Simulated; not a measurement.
## Run report: W$_{2}$S, single-point calculation

- system: W$_{2}$S (3 atoms in the cell)
- method: DFT PBE, scalar-relativistic, plane waves, PAW, spin-polarised

The structure was built on a prototype by a generator; it need not be a known phase. It belongs to a series of runs on one base structure; here: AlB2 type (P6/mmm, No. 191). Figures and captions count atoms from 1; the log counts them from 0 in places.

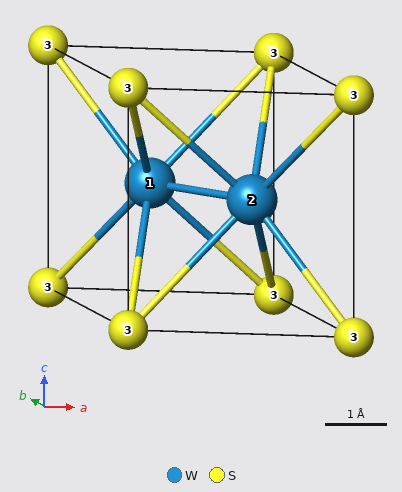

**Figure 1.** The structure (ball-and-stick view of the cell of the calculation, seen slightly off an axis; atoms are numbered from 1 in the order of the input). Near neighbours in the crystal (not all of them lie inside the picture): W has 6 S at 2.97 Å and 3 W at 2.17 Å; S has 12 W at 2.97 Å.

**Input file**
```yaml
crystal:
  lattice:
    - [3.761451726, 0.0, 0.0]
    - [-1.880725863, 3.2575127498, 0.0]
    - [0.0, 0.0, 4.0613681427]
  atoms:
    - { symbol: W, position: [0.3333333333, 0.6666666667, 0.5] }
    - { symbol: W, position: [0.6666666667, 0.3333333333, 0.5] }
    - { symbol: S, position: [0.0, 0.0, 0.0] }
basis:
  ecutwfc: 420
kpoints:
  mp_grid: { grid: [6, 6, 4] }
hamiltonian:
  xc: pbe
scf:
  occupations: { method: gaussian, width: 0.1 }
  lower_state_search: "off"
output:
  forces: true
  stress: true
  eigenvalues: true
  populations: true
magnetization:
  spin_polarized: true
```

Machine: 1 thread of Arm Neoverse V1, 24 GiB of memory available, shared host.

Launched with:
```bash
dft run input.yaml --threads 1 --pin off --max-ram 2560MiB --backend cpu --events-out ev --progress --plain --runs-dir out
```

**Output**
```
band count auto-derived: 25 (N_el = 34.0; filled up to band 17; 21 by the electrons, moments and atoms)
Engine: dft, aarch64-unknown-linux-gnu
Pseudopotentials: kind: paw
Pseudopotential: W, paw, valence charge 14, recommended cutoff 420 eV (normal), W.paw
Pseudopotential: S, paw, valence charge 6, recommended cutoff 420 eV (normal), S.paw
Functional definition: PBE
  parameter kappa = 0.804
  parameter beta = 0.06672455060314922
  exchange = pbe_x(kappa = kappa, mu = beta*pi^2/3)
  correlation = pbe_c(beta = beta)
Crystal: 3 atoms, lattice volume = 49.764 Å³
Basis set: ecut = 420 eV, 985 PW (Γ), exchange–correlation on 54×54×60 points (8 copies of the dense FFT grid, shifted against one another)
Bands: 25, of which v1, the nominal top of the filled ones, is band 17 counted from 1 (16 counted from 0)
Symmetry: 24 space group operations
Space group: P6/mmm (ITA 191), of the structure as read, at distance tolerance 3.7e-5 Å
k-points: 21 of 144
Non-local potential: W, projectors of the file, l = 0: 3, l = 1: 2, l = 2: 2, l = 3: 1
Non-local potential: S, projectors of the file, l = 0: 2, l = 1: 2, l = 2: 2
PAW form: soft (Blöchl's): semilocal exchange-correlation on the pseudo side does not see the compensation charge
PAW one-centre angular grid: W, 590 points (default); XC on 64 Gauss nodes
PAW one-centre angular grid: S, 110 points (default); XC on 64 Gauss nodes
Initial density: superposition of atomic densities (chi_scale 0.1, normalization cell, long waves kept (reshape's long-wave potential 0.00 eV rms))
Initial wavefunctions: pseudopotential atomic-orbital guess
Functional: x = pbe(κ = 0.804, μ = 0.2195149727645171), c = pbe(β = 0.06672455060314922)
SCF iter   1: F=—  HF=-21666.153133 eV  |F-HF|=—  |Δ(HF+E_count)|=         —  Δρ=4.19e-2 (↑4.19e-2 ↓4.19e-2)  dr2=7.25e0  dr2_m=0.00e0  M=0.000 μB ∫|m|=0.000 μB  β_m=0.30  ethr=3.10e-3  ⟨swp⟩=5.4  Hψ=2518  notcnv=0  defer=1
preconditioner: auto → Kerker (q_TF=auto, 2.560 Å⁻¹)  [metal: Δε(μ)=0.100 eV  Ē_g=8.727 eV  σ=0.100 eV  W_gap=0.45  n_scr=20 (ndim 8)  ℏωp=22.3 eV  f_vac=0.000  D(μ)=1.28/eV (n_scr^D=8)]
spin=Collinear: Kerker preconditioning applied to the charge; magnetization (m = ρ↑ − ρ↓) channel mixes plain (no charge-response kernel on spin).
SCF iter   2: F=—  HF=-21665.220126 eV  |F-HF|=—  |Δ(HF+E_count)|=   9.33e-1  Δρ=2.96e-2 (↑2.96e-2 ↓2.96e-2)  dr2=3.55e0  dr2_m=0.00e0  M=0.000 μB ∫|m|=0.000 μB  β_m=0.63  ethr=3.10e-3  ⟨swp⟩=2.0  Hψ=811  notcnv=0  defer=35
SCF iter   3: F=—  HF=-21662.246613 eV  |F-HF|=—  |Δ(HF+E_count)|=    2.97e0  Δρ=3.43e-2 (↑3.43e-2 ↓3.15e-2)  dr2=6.22e-2  dr2_m=4.80e-1  M=2.515 μB ∫|m|=2.515 μB  ethr=3.10e-3  ⟨swp⟩=2.9  Hψ=852  notcnv=0  defer=35
Mixer restart at iter 3: flushing history
SCF iter   4: F=—  HF=-21663.960501 eV  |F-HF|=—  |Δ(HF+E_count)|=         —  Δρ=2.94e-2 (↑2.73e-2 ↓2.94e-2)  dr2=1.42e-1  dr2_m=3.49e-1  M=0.369 μB ∫|m|=0.394 μB  β_m=0.63  ethr=1.83e-4  ⟨swp⟩=3.8  Hψ=2842  notcnv=0  defer=67
SCF iter   5: F=—  HF=-21664.185359 eV  |F-HF|=—  |Δ(HF+E_count)|=   2.25e-1  Δρ=1.30e-2 (↑1.18e-2 ↓1.30e-2)  dr2=5.44e-2  dr2_m=6.47e-2  M=0.233 μB ∫|m|=0.252 μB  β_m=0.82  ethr=1.83e-4  ⟨swp⟩=2.5  Hψ=1741  notcnv=0  defer=64
SCF iter   6: F=—  HF=-21664.252444 eV  |F-HF|=—  |Δ(HF+E_count)|=   6.71e-2  Δρ=2.39e-3 (↑2.06e-3 ↓2.39e-3)  dr2=5.64e-3  dr2_m=1.64e-3  M=0.023 μB ∫|m|=0.061 μB  β_m=0.91  ethr=1.60e-4  ⟨swp⟩=2.0  Hψ=1584  notcnv=0  defer=64
Mixer restart at iter 6: flushing history
SCF iter   7: F=—  HF=-21664.255914 eV  |F-HF|=—  |Δ(HF+E_count)|=         —  Δρ=3.11e-4 (↑3.11e-4 ↓3.11e-4)  dr2=4.20e-4  dr2_m=0.00e0  M=0.000 μB ∫|m|=0.000 μB  β_m=0.91  ethr=1.66e-5  ⟨swp⟩=5.4  Hψ=1516  notcnv=0  defer=23
SCF iter   8: F=—  HF=-21664.255890 eV  |F-HF|=—  |Δ(HF+E_count)|=   2.42e-5  Δρ=1.68e-4 (↑1.68e-4 ↓1.68e-4)  dr2=1.33e-4  dr2_m=0.00e0  M=0.000 μB ∫|m|=0.000 μB  β_m=0.95  ethr=1.24e-6  ⟨swp⟩=1.0  Hψ=693  notcnv=0  defer=23
SCF iter   9: F=—  HF=-21664.255875 eV  |F-HF|=—  |Δ(HF+E_count)|=   1.55e-5  Δρ=4.25e-5 (↑4.25e-5 ↓4.25e-5)  dr2=8.63e-6  dr2_m=0.00e0  M=0.000 μB ∫|m|=0.000 μB  β_m=0.92  ethr=3.90e-7  ⟨swp⟩=2.0  Hψ=662  notcnv=0  defer=23
SCF iter  10: F=—  HF=-21664.255777 eV  |F-HF|=—  |Δ(HF+E_count)|=   9.78e-5  Δρ=9.26e-6 (↑9.26e-6 ↓9.26e-6)  dr2=1.08e-7  dr2_m=0.00e0  M=0.000 μB ∫|m|=0.000 μB  β_m=0.96  ethr=2.54e-8  ⟨swp⟩=2.0  Hψ=660  notcnv=0  defer=23
SCF iter  11: F=-21664.255777 eV  HF=-21664.255777 eV  |F-HF|=8.00e-10  |Δ(HF+E_count)|=   3.85e-8  Δρ=1.39e-6 (↑1.39e-6 ↓1.39e-6)  dr2=3.30e-9  dr2_m=0.00e0  M=0.000 μB ∫|m|=0.000 μB  ethr=2.94e-10  ⟨swp⟩=8.8  Hψ=2044  notcnv=0
SCF 1 converged in 11 iterations: F = -21664.255777 eV  dr2 = 3.30e-9
  greatest PAW one-centre occupation: 0.999 electrons in one spin orbital (limit 2), on the W atom at site 1 (counted from 0), in its partial waves of l = 0
```

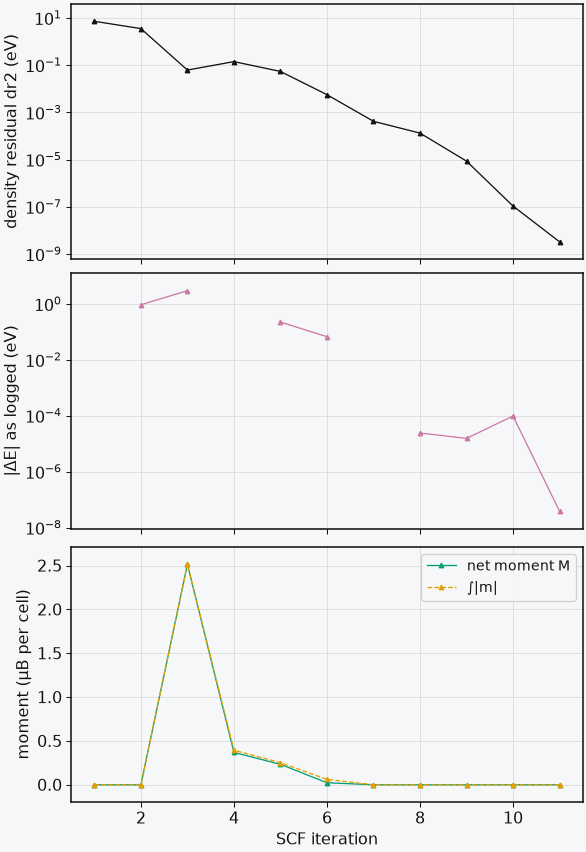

**Figure 2.** Convergence of the self-consistent field: density residual dr2, size of the energy change and magnetic moment against the SCF iteration. The residual comes down, with one marked jump up, by a factor of about 2.5, at step 4. The net moment starts and ends at 0.0 μB per cell, with excursions between 0.0 and 2.5 on the way, and ∫|m| falls to zero.

```
SCF converged after 11 iterations
Magnetization: 0.0000 μB (17.0000 up, 17.0000 down)
Absolute magnetization: 0.0000 μB (∫|ρ↑−ρ↓|)
Spin contamination: 0.0000 ħ² per cell (⟨S²⟩ above its minimum at these occupations)
Per-site moments (μB) at R_I (Å): [(0.0, 0.8958160061984132), (0.0, 0.8958160061984132), (0.0, 1.226440323544134)]
Free energy (F): -21664.255777 eV
Harris-Foulkes:  -21664.255777 eV  (|F-HF|=8.00e-10)
Internal energy: -21664.253085 eV  (E = F + TS)
E sigma→0 (E₀):  -21664.254431 eV
Entropy (-TS):   -0.002692 eV (-0.897 meV/atom)
Fermi energy:    17.183755 eV
--- Per-component energies (eV) ---
  E_band       = -246.353122
  E_kinetic    = 1029.004651
  E_local      = -2156.333418  (includes V_loc(G=0)·N_el)
  E_nonlocal   = 44.562052
  E_hartree    = 833.584123
  E_xc         = -633.849791
  E_vxc        = -569.140846  (∫ρ·V_xc dr)
  E_paw        = -17731.151689  (= ΣΔE_a)
  E_vpaw       = -261.612941  (= ΣTr[D̂ρ^β])
  E_aug_tail   = -0.000126  (compensation charges beyond the density's cutoff)
  E_ewald      = -3050.068887
  E_smearing   = -0.002692  (= −TS)
  E_closure    = -0.000000  (closes the sum)
  Σ components = -21664.255777   (vs F -21664.255777, Δ=0.00e0)
--- Forces (eV/Å), atoms counted from 1 ---
  atom   1  W     -0.00000000    -0.00000000     0.00000000
  atom   2  W     -0.00000000     0.00000000     0.00000000
  atom   3  S     -0.00000000    -0.00000000     0.00000000
  max |Σ_I F_I| component: 1.48e-16 eV/Å
--- Stress (GPa, compression-positive) ---
       70.308693      -0.000000       0.000000
       -0.000000      70.308693       0.000000
        0.000000       0.000000       1.380273
  P = ⅓ Tr σ = 47.3326 GPa (473.326 kbar)
--- Band table (eV; the first three rows and the last of 42) ---
  k-point 0 ↑: bands = ["-56.6812", "-55.5217", "-22.6128", "-22.6128", "-21.0948", "-19.8940", "-19.0013", "-19.0013", "2.6352", "12.1272", "13.1487", "13.6975", "13.6975", "14.7410", "14.7410", "15.7881", "18.2958", "18.2958", "18.3226", "18.3226", "19.4929", "19.5347", "19.5347", "23.6625", "23.6625"]
  k-point 1 ↑: bands = ["-56.6811", "-55.5217", "-22.6123", "-22.6123", "-21.1042", "-19.8978", "-19.0009", "-19.0009", "2.9662", "10.1911", "13.8730", "13.8730", "14.0931", "14.4293", "14.4293", "16.9610", "16.9610", "17.6652", "18.3591", "18.3591", "20.1591", "21.1405", "21.1405", "23.3397", "25.0517"]
  k-point 2 ↑: bands = ["-56.6810", "-55.5216", "-22.6118", "-22.6118", "-21.1136", "-19.9017", "-19.0004", "-19.0004", "3.3673", "8.9849", "14.1218", "14.1218", "14.1594", "14.1594", "14.6878", "16.1346", "16.1346", "18.4027", "18.4027", "20.1644", "20.7381", "21.0791", "22.2100", "22.2100", "26.7277"]
  k-point 20 ↓: bands = ["-56.1228", "-56.1228", "-23.0921", "-20.8061", "-20.8061", "-20.5236", "-20.5236", "-18.2922", "3.6720", "9.6228", "11.7118", "11.7118", "14.2578", "15.2504", "15.2713", "15.2713", "17.4783", "17.4783", "19.1763", "19.1763", "20.4529", "20.4529", "23.4045", "23.8152", "23.8152"]
--- Löwdin populations: 3 sites ---
  site symbol       q [e]    m [muB]
     0      W     13.7742     0.0000
     1      W     13.7742     0.0000
     2      S      6.2776     0.0000
  spilling = 0.005118 (of n_electrons = 34.000000)
```

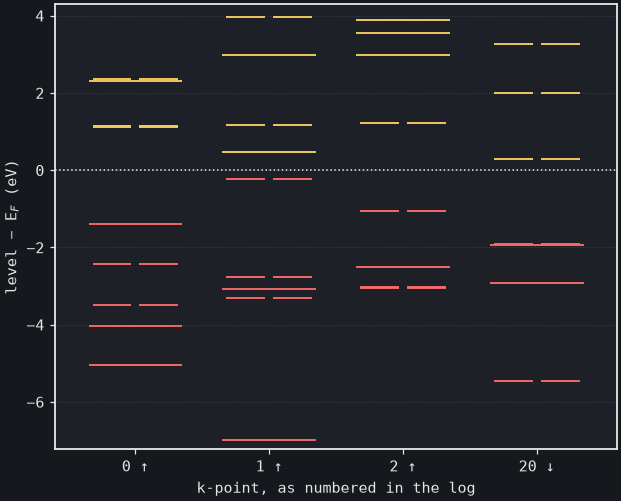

**Figure 3.** Kohn–Sham levels near the Fermi level (dotted) at the few k-points that the log prints; levels within 0.02 eV of each other stand side by side. The system is metallic on the full mesh.

**Key numbers**

| quantity | value |
| --- | --- |
| outcome | converged |
| space group (tolerance 0.01 Å) | P6/mmm (191) |
| electrons treated | 34 |
| free energy | −21664.2558 eV |
| Fermi energy | 17.184 eV |
| gap on the k-point mesh | none (metallic) |
| net moment of the cell | 0.00 μB |
| integrated absolute moment | 0.00 μB |
| pressure | 47.33 GPa |
| largest force (length of the vector) | under 0.001 eV/Å |
| wall time | 3.6 s |
| peak memory | 0.31 GiB |

**Notes**

The program warns: spin is on but no starting moments are given; the state was not tested for a lower one. Spin–orbit coupling is left out, which matters for W.
